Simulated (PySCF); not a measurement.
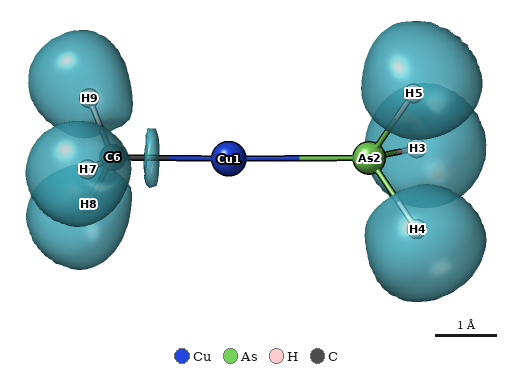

Figure. CH$_{6}$AsCu (Cu(AsH3)Me). Isosurface of the ELF at 0.8 (cyan), seen across its widest extent. Only the valence region is drawn (cores and ρ < 0.01 e/Å³ removed).

Geometry: PBE0-D3(BJ)/def2-SVP.

These are results of B3LYP/def2-SVPD, SCF density, gas phase (PySCF 2.14.0), not measurements.

```yaml
atoms:
  - { symbol: Cu, position_ang: [0.0133, -0.0245, -0.3023] }
  - { symbol: As, position_ang: [-0.0049, -0.0541, 2.0207] }
  - { symbol: H, position_ang: [1.2886, -0.1418, 2.8016] }
  - { symbol: H, position_ang: [-0.7414, -1.1324, 2.7863] }
  - { symbol: H, position_ang: [-0.5834, 1.1215, 2.7783] }
  - { symbol: C, position_ang: [0.0379, 0.0306, -2.2238] }
  - { symbol: H, position_ang: [-0.9855, 0.0230, -2.6383] }
  - { symbol: H, position_ang: [0.5724, -0.8348, -2.6525] }
  - { symbol: H, position_ang: [0.5357, 0.9431, -2.5958] }
```

Question: Identify the bonds, lone pairs and shells in this picture.

Answer: The surface consists of six regions around hydrogen nuclei and one lobe of the valence shell of C pointing towards Cu (polar bonds).

Values along some short contacts:
C–Cu (1.92 Å): the ELF peaks at about 0.85 in the valence shell of C, 0.6 Å from its nucleus, and is about 0.35 at the midpoint. Cu–As (2.32 Å): the ELF peaks at about 0.75 between the atoms.

The TDDFT B3LYP/def2-SVPD run behind this (9 atoms in its input) took 21 s of wall time on one thread of Arm Neoverse V1, with a peak memory of 0.61 GiB. The host was shared with other jobs, which can slow a run.
